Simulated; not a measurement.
## Electronic structure of C₃H₇N₃Si (SMILES Nn1cncc1[SiH3]) in real space

Input

```
crystal:
  periodic: [false, false, false]
  atoms:
    - {symbol: C, position_ang: [-2.529266, -1.458905, 0.308894]}
    - {symbol: C, position_ang: [-1.693966, -0.507475, 2.017193]}
    - {symbol: C, position_ang: [-1.157272, 0.168543, 0.934333]}
    - {symbol: N, position_ang: [-1.527209, -0.203218, -1.496350]}
    - {symbol: N, position_ang: [-1.720094, -0.474250, -0.156963]}
    - {symbol: N, position_ang: [-2.534208, -1.503666, 1.619049]}
    - {symbol: Si, position_ang: [0.027194, 1.593335, 0.826731]}
    - {symbol: H, position_ang: [-0.542247, -0.308466, -1.734841]}
    - {symbol: H, position_ang: [-1.815784, 0.751673, -1.703768]}
    - {symbol: H, position_ang: [-3.082387, -2.102349, -0.375558]}
    - {symbol: H, position_ang: [-1.503499, -0.310316, 3.072642]}
    - {symbol: H, position_ang: [1.259327, 1.220638, 0.061579]}
    - {symbol: H, position_ang: [0.399221, 1.988436, 2.213858]}
    - {symbol: H, position_ang: [-0.587186, 2.760787, 0.118158]}
basis:
  gaussian:
    orbitals: def2-SVPD
output:
  forces: true
  orbitals: {seedname: orbitals}
hamiltonian:
  xc: {name: PBE0}
```

Command:

```sh
dft run input.yaml --threads 2 --pin off --max-ram 5220MiB --events-out events.jsonl --progress --plain --runs-dir runs
```

Geometry: PBE0-D3(BJ)/def2-SVP.

Theory: isolated molecule in a Gaussian basis; Kohn-Sham density functional theory, functional PBE0.

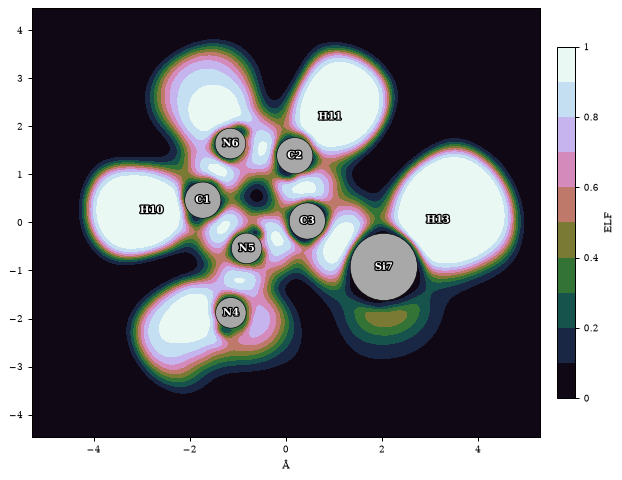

Figure 1. Electron localisation function on the plane of atoms N5, C1 and N6. Grey discs cover the atomic cores.

What do the fields say about this system?

- The plane passes through C, N, Si and H nuclei.
- C–N (1.31 Å): the ELF peaks at about 0.90 between the atoms, as expected for a covalent bond.
- N–N (1.38 Å): the ELF peaks at about 0.90 between the atoms (localised, covalent bonding).
- C–C (1.38 Å): the ELF peaks at about 0.95 between the atoms (localised, covalent bonding).
- C–Si (1.86 Å): the ELF peaks at about 0.95 between the atoms, as expected for a shared electron pair.
- C–N (1.36 Å): the ELF peaks at about 0.90 between the atoms, as expected for a covalent bond.
- The ELF also peaks beside N4 and N6, away from the bonds: lone-pair regions.

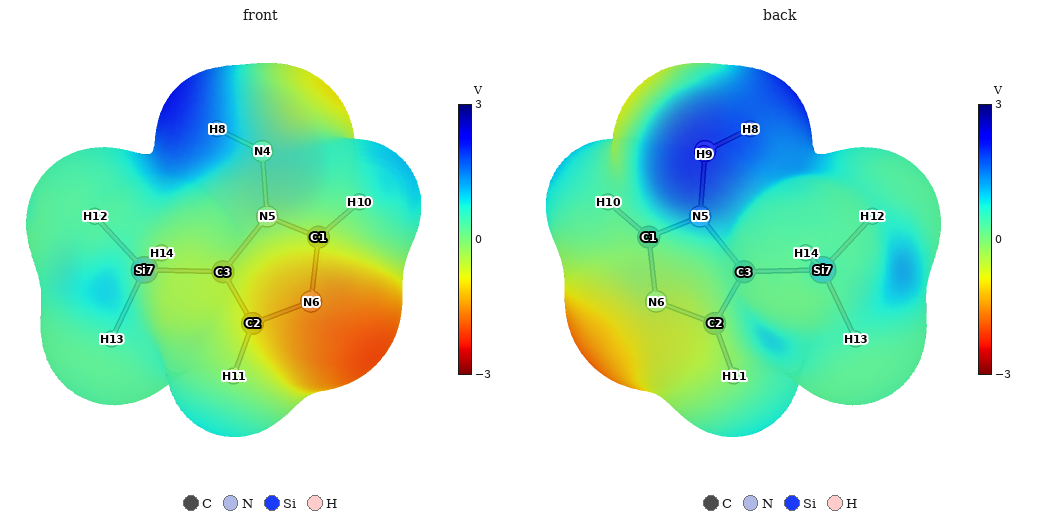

Figure 2. The molecular electrostatic potential painted on the density surface at 0.002 e/bohr³, seen from the front and from behind; red is negative and blue positive.

Which sites attract a positive test charge, and which a negative one?

A positive charge is drawn to the negative regions and a negative charge to the positive ones. The most negative region (about −2.1 V, or −48 kcal/mol for a unit charge) lies over N6, the most positive (about +2.1 V, or +48 kcal/mol for a unit charge) over H8 and H9. N6 is a likely acceptor of a hydrogen bond.

What dipole moment does the calculation give?

Its dipole moment is 3.47 D.

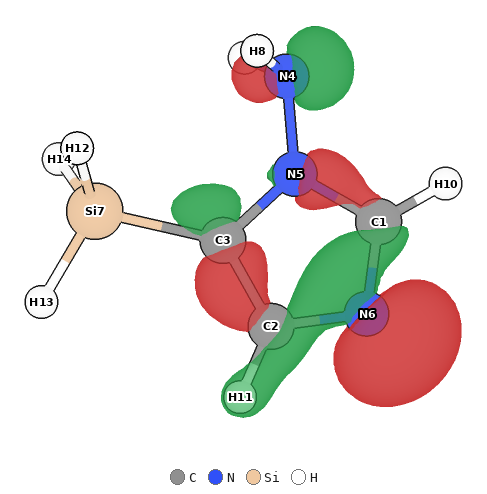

Figure 3. The HOMO−1 at ±0.15 Å⁻³ᐟ² (green and red are the two phases), seen across its widest extent.

What is the character of this orbital?

By Hirshfeld shares it lies mainly on N6 (about 60 %), C2 (about 10 %), N4 (about 10 %), C1 (about 5 %) and C3 (about 5 %). Its energy is −7.74 eV.

Run time: the run behind this (14 atoms in its input) needed 5.4 s on 2 threads of Intel Xeon 6975P-C (Granite Rapids). The host was shared, and the program was a development build.
